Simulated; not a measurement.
# AlClH2O: molecular dynamics, part 2 of 2

Purpose: to follow the molecule's vibrations and see whether its bonds hold. The start is relaxed first. Runs: 150 steps of 1 fs under a Langevin thermostat at 700 K; 150 steps of 0.5 fs at constant energy, with velocities drawn for 300 K.

RKS PBE-D4/def2-SVPD. Earlier steps stand in the parts before.

### 6 Positions and forces

Extended XYZ, with forces in eV/Å:

```xyz
5
time_fs=19.0 T=318 dE=0.3247
Al   -0.079   -0.048   -0.005    1.280    1.493    0.130
O    -0.051   -0.113    1.735    1.048    1.230   -1.523
H    -0.458   -0.850    2.128   -1.187   -1.778    1.437
H     1.228    0.682   -0.702   -0.572   -0.629    0.267
Cl   -1.855   -0.011   -1.101   -0.569   -0.315   -0.311
5
time_fs=38.0 T=535 dE=0.2358
Al   -0.072   -0.013    0.059   -0.298    0.875   -0.934
O    -0.052   -0.239    1.736    0.445    0.087   -0.375
H    -0.379   -0.567    2.571   -0.302   -0.194    0.179
H     1.175    0.698   -0.755   -0.499   -0.578    0.558
Cl   -1.898   -0.048   -1.167    0.655   -0.190    0.572
5
time_fs=56.0 T=674 dE=0.2296
Al   -0.191    0.044    0.111    0.729   -0.678   -0.656
O    -0.062   -0.436    1.768   -0.683    0.816    0.573
H    -0.576   -0.038    2.508    0.311   -0.524   -0.489
H     1.268    0.142   -0.599   -0.572    0.177    0.145
Cl   -1.906   -0.143   -1.183    0.215    0.209    0.427
5
time_fs=75.0 T=651 dE=0.3143
Al   -0.271    0.026    0.148    1.041   -0.809   -0.203
O    -0.148   -0.585    1.785   -0.733    0.991    0.429
H    -0.684   -0.293    2.570    0.572   -0.469   -0.965
H     1.034    0.238   -0.805   -0.291    0.178    0.678
Cl   -1.895   -0.260   -1.166   -0.589    0.109    0.060
5
time_fs=94.0 T=574 dE=0.2281
Al   -0.225   -0.015    0.158   -0.347    1.258   -1.570
O    -0.270   -0.560    1.709    0.300   -0.374    1.143
H    -0.528   -1.021    2.505   -0.142   -0.163    0.019
H     0.836    1.127   -0.301   -0.238   -0.619    0.152
Cl   -1.908   -0.311   -1.176    0.426   -0.102    0.256
5
time_fs=112.0 T=635 dE=0.2356
Al   -0.161    0.090    0.082   -0.356   -0.048    1.565
O    -0.270   -0.601    1.739    0.355    0.243   -1.354
H    -0.712   -1.457    1.863   -0.140    0.096    0.071
H     1.038    1.187   -0.007   -0.519   -0.452   -0.343
Cl   -1.906   -0.368   -1.124    0.660    0.160    0.061
5
time_fs=131.0 T=598 dE=0.2513
Al   -0.127    0.183    0.079    0.272    0.170   -0.676
O    -0.201   -0.666    1.581    0.169   -0.508    0.127
H    -0.717   -1.506    1.513    0.269    0.691    0.204
H     0.918    1.141   -0.739   -0.309   -0.321    0.762
Cl   -1.786   -0.418   -1.083   -0.401   -0.032   -0.418
5
time_fs=150.0 T=864 dE=0.3612
Al   -0.088    0.232    0.097    1.366    0.143   -2.015
O     0.059   -0.702    1.488   -0.327   -0.175    1.487
H    -0.810   -0.942    1.860    0.233   -0.323    0.189
H     1.303    0.822   -0.601   -0.949    0.019    0.487
Cl   -1.723   -0.421   -1.091   -0.324    0.337   -0.148
```

On run 1: Against a set 700 K the second half averages 607 K with a spread of 86 K. No bond forms or breaks.

### 7 Run 2

150 steps of 0.5 fs at constant energy, with velocities drawn for 300 K, from the relaxed start.

Contents of input.yaml:

```yaml
crystal:
  periodic: [false, false, false]
  atoms:
    - { symbol: Al, position_ang: [-0.038159, -0.025379, -0.028272] }
    - { symbol: O, position_ang: [-0.059623, -0.124571, 1.691514] }
    - { symbol: H, position_ang: [-0.869946, -0.174597, 2.220992] }
    - { symbol: H, position_ang: [1.347981, 0.050868, -0.768556] }
    - { symbol: Cl, position_ang: [-1.869954, -0.007721, -1.113579] }
basis:
  gaussian: { orbitals: def2-SVPD }
hamiltonian:
  xc: pbe
  dispersion: d4
md:
  timestep: 0.5
  n_steps: 150
  ensemble: nve
  temperature: 300.0
  initial_velocities: maxwell_boltzmann
  seed: 556680
```

Started as:

```bash
$ dft run input.yaml --threads 1 --pin off --max-ram 2048MiB --backend cpu --events-out ev --progress --plain --runs-dir out
```

The program printed (excerpt; [...] marks lines left out):

```text
Warning: RAYON_NUM_THREADS=1 ignored (pool sized by the plan → 1); use --threads N
[...]
Functional definition: PBE
[...]
818 factors; their error is unknown
[...]
mean field -21184.12773513 eV, -778.5023351485 hartree, gradient 3.8e-5 eV, S^2 0.000000; 0 other end points of the search recorded, 0 dependent functions left out
[...]
reference -21184.12778067 eV, -778.5023368220 hartree; 20, 20 occupied and 70, 70 virtual orbitals, 818 factors
md step     0: t =     0.00 fs  T =   300.0 K  F+E_penalty+E_count = -21184.20638415 eV  E_kin = 0.116334 eV  conserved = -21184.09005015 eV  (26 SCF iters)
[...]
md step    19: t =     9.50 fs  T =   117.5 K  F+E_penalty+E_count = -21184.13529612 eV  E_kin = 0.045551 eV  conserved = -21184.08974475 eV  (31 SCF iters)
[...]
md step    38: t =    19.00 fs  T =   135.4 K  F+E_penalty+E_count = -21184.14173088 eV  E_kin = 0.052523 eV  conserved = -21184.08920768 eV  (30 SCF iters)
[...]
md step    57: t =    28.50 fs  T =   122.8 K  F+E_penalty+E_count = -21184.13686902 eV  E_kin = 0.047633 eV  conserved = -21184.08923640 eV  (29 SCF iters)
[...]
md step    74: t =    37.00 fs  T =   108.4 K  F+E_penalty+E_count = -21184.13119638 eV  E_kin = 0.042045 eV  conserved = -21184.08915144 eV  (30 SCF iters)
md step    75: t =    37.50 fs  T =   123.3 K  F+E_penalty+E_count = -21184.13718794 eV  E_kin = 0.047826 eV  conserved = -21184.08936165 eV  (30 SCF iters)
```

### 8 The log goes on: dynamics from the start

The log, continued (excerpt; [...] marks lines left out):

```text
md step    76: t =    38.00 fs  T =   147.5 K  F+E_penalty+E_count = -21184.14688768 eV  E_kin = 0.057193 eV  conserved = -21184.08969468 eV  (30 SCF iters)
[...]
md step    94: t =    47.00 fs  T =   129.0 K  F+E_penalty+E_count = -21184.13979182 eV  E_kin = 0.050010 eV  conserved = -21184.08978143 eV  (30 SCF iters)
[...]
md step   112: t =    56.00 fs  T =   153.5 K  F+E_penalty+E_count = -21184.14942649 eV  E_kin = 0.059518 eV  conserved = -21184.08990811 eV  (30 SCF iters)
[...]
md step   130: t =    65.00 fs  T =   172.2 K  F+E_penalty+E_count = -21184.15678889 eV  E_kin = 0.066765 eV  conserved = -21184.09002346 eV  (30 SCF iters)
[...]
md step   148: t =    74.00 fs  T =   211.8 K  F+E_penalty+E_count = -21184.17213384 eV  E_kin = 0.082132 eV  conserved = -21184.09000169 eV  (30 SCF iters)
[...]
md step   149: t =    74.50 fs  T =   208.6 K  F+E_penalty+E_count = -21184.17072643 eV  E_kin = 0.080899 eV  conserved = -21184.08982781 eV  (30 SCF iters)
[...]
md step   150: t =    75.00 fs  T =   195.6 K  F+E_penalty+E_count = -21184.16542277 eV  E_kin = 0.075851 eV  conserved = -21184.08957212 eV  (27 SCF iters)
Total energy: -21184.16546816 eV, -778.5037218119 hartree
Atom 0 at    -0.022275    -0.034571    -0.029939 Å, force    -0.003308     0.226149    -1.018225 eV/Å
Atom 1 at    -0.092635    -0.113467     1.653428 Å, force    -0.873895    -0.248787     1.536238 eV/Å
Atom 2 at    -0.941959    -0.226217     2.153451 Å, force     0.931734     0.138135    -0.508577 eV/Å
Atom 3 at     1.331580     0.136988    -0.816470 Å, force     0.026319    -0.065891     0.078650 eV/Å
Atom 4 at    -1.864631    -0.006718    -1.091838 Å, force    -0.080849    -0.049605    -0.088086 eV/Å
Dipole moment:     0.027780    -0.060902     0.157267 e Å
```

Wall time 5.2 min (1 thread of Arm Neoverse V1, shared host); peak memory 0.15 GiB.

### 9 Frames and traces

The trajectory, every 6 steps (energies from step 0):

```csv
time (fs),T (K),potential energy change (meV/atom),total energy change (meV/atom)
0.0,300,0.0,0.00
3.0,237,4.9,0.09
6.0,145,12.2,0.16
9.0,143,12.2,0.01
12.0,102,15.4,0.05
15.0,72,17.8,0.17
18.0,165,10.5,0.04
21.0,209,7.0,0.01
24.0,151,11.7,0.16
27.0,164,10.7,0.08
30.0,165,10.5,0.01
33.0,101,15.6,0.15
36.0,128,13.5,0.11
39.0,175,9.7,0.01
42.0,120,14.1,0.14
45.0,112,14.7,0.13
48.0,141,12.3,0.02
51.0,93,16.2,0.13
54.0,95,16.1,0.16
57.0,165,10.5,0.03
60.0,156,11.3,0.09
63.0,122,14.0,0.18
66.0,150,11.7,0.06
69.0,140,12.5,0.06
72.0,117,14.4,0.19
75.0,196,8.2,0.10
```

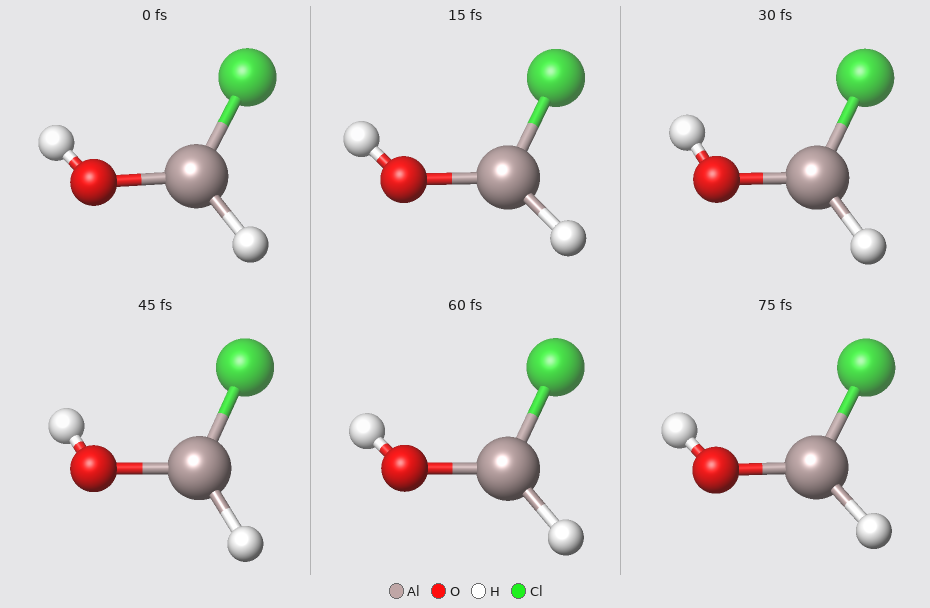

The system at six times, viewed from a chosen angle. Sticks join atoms within a bonding distance in each frame.

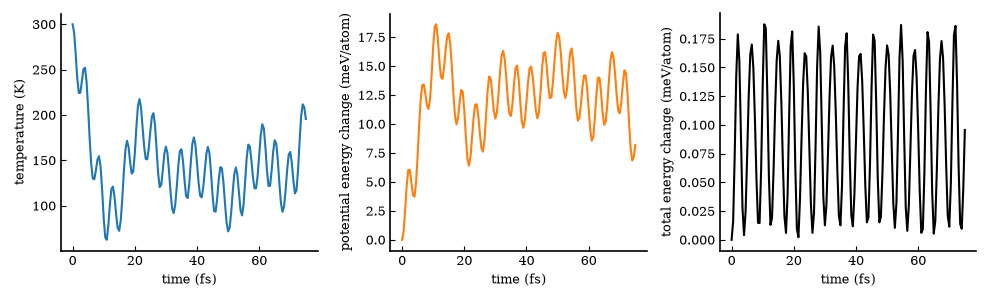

Time series of the run, each on its own scale.

### 10 Positions and forces

Extended XYZ, with forces in eV/Å:

```xyz
5
time_fs=9.5 T=117 dE=0.0711
Al   -0.022   -0.029   -0.054   -0.220    0.100    1.095
O    -0.102   -0.129    1.700    1.246    0.031   -1.547
H    -0.833   -0.103    2.304   -0.865   -0.007    0.435
H     1.306    0.147   -0.884    0.053   -0.091    0.184
Cl   -1.863   -0.008   -1.096   -0.213   -0.034   -0.167
5
time_fs=19.0 T=135 dE=0.0647
Al   -0.014   -0.030   -0.051   -0.201    0.173    0.358
O    -0.121   -0.130    1.669    1.721   -0.088   -1.156
H    -0.873   -0.060    2.224   -1.399    0.059    0.886
H     1.316    0.170   -0.864    0.097   -0.107    0.125
Cl   -1.860   -0.008   -1.083   -0.218   -0.037   -0.213
5
time_fs=28.0 T=121 dE=0.0705
Al   -0.011   -0.026   -0.040    0.199    0.142   -1.059
O    -0.120   -0.130    1.636    1.419   -0.111    0.350
H    -0.957   -0.066    2.057   -1.480    0.029    0.930
H     1.389    0.111   -0.748   -0.034   -0.059   -0.026
Cl   -1.862   -0.009   -1.075   -0.103   -0.002   -0.195
5
time_fs=37.5 T=123 dE=0.0692
Al   -0.004   -0.018   -0.055    0.263   -0.082   -0.125
O    -0.121   -0.130    1.654    1.136    0.046   -0.271
H    -1.013   -0.134    1.969   -1.315   -0.041    0.783
H     1.451    0.004   -0.654   -0.073    0.040   -0.190
Cl   -1.867   -0.011   -1.072   -0.010    0.037   -0.198
5
time_fs=47.0 T=129 dE=0.0666
Al    0.010   -0.012   -0.075   -0.216   -0.284    1.171
O    -0.133   -0.128    1.688    0.953    0.161   -1.279
H    -1.008   -0.227    2.059   -0.772   -0.040    0.375
H     1.452   -0.070   -0.705   -0.079    0.106   -0.102
Cl   -1.873   -0.011   -1.074    0.115    0.058   -0.166
5
time_fs=56.0 T=153 dE=0.0570
Al    0.017   -0.015   -0.063   -0.620   -0.265    0.750
O    -0.139   -0.123    1.681    0.999    0.145   -1.004
H    -0.957   -0.277    2.153   -0.599   -0.033    0.204
H     1.395   -0.062   -0.828   -0.024    0.101    0.098
Cl   -1.875   -0.011   -1.079    0.244    0.051   -0.049
5
time_fs=65.5 T=168 dE=0.0511
Al    0.006   -0.025   -0.032   -0.559    0.005   -1.038
O    -0.123   -0.116    1.647    0.024   -0.138    1.038
H    -0.932   -0.274    2.165    0.209    0.101   -0.190
H     1.324    0.026   -0.885    0.117    0.029    0.153
Cl   -1.872   -0.009   -1.086    0.210    0.003    0.037
5
time_fs=75.0 T=196 dE=0.0410
Al   -0.022   -0.035   -0.030   -0.003    0.226   -1.018
O    -0.093   -0.114    1.653   -0.874   -0.249    1.536
H    -0.942   -0.226    2.154    0.932    0.138   -0.509
H     1.332    0.137   -0.817    0.026   -0.066    0.079
Cl   -1.865   -0.007   -1.092   -0.081   -0.050   -0.088
```

On run 2: The temperature starts at 300 K and averages 137 K in the second half, where it ranges from 72 to 212 K; a mean near half the start is what vibrations about a minimum give, since they share energy equally between motion and strain. The total energy strays from its start by at most 0.19 meV/atom, 1.7 % of the mean kinetic energy, which is good for a step of 0.5 fs. The bonds all hold.

### 11 Results

This closing draws on all 2 parts.

| quantity | value |
| --- | --- |
| relaxation of the start | 5 moves, 0.174 eV lower |
| run 1: length | 150 steps of 1 fs |
| run 1: temperature, first and last step | 560 and 864 K |
| run 1: temperature, second half | mean 607 K, from 432 to 864 K |
| run 1: potential energy, second half | +54 meV/atom from this run's first step |
| run 1: bonds formed or broken | 0 |
| run 2: length | 150 steps of 0.5 fs |
| run 2: temperature, first and last step | 300 and 196 K |
| run 2: temperature, second half | mean 137 K, from 72 to 212 K |
| run 2: potential energy, second half | +13 meV/atom from this run's first step |
| run 2: largest change of the total energy | 0.19 meV/atom |
| run 2: bonds formed or broken | 0 |

In words: Mean temperatures of the second halves: 607 K, 137 K. No bond formed or broke in any run. 75 fs on 5 atoms is far too short and small for converged averages. The nuclei move classically, without zero-point motion, which matters most for hydrogen.
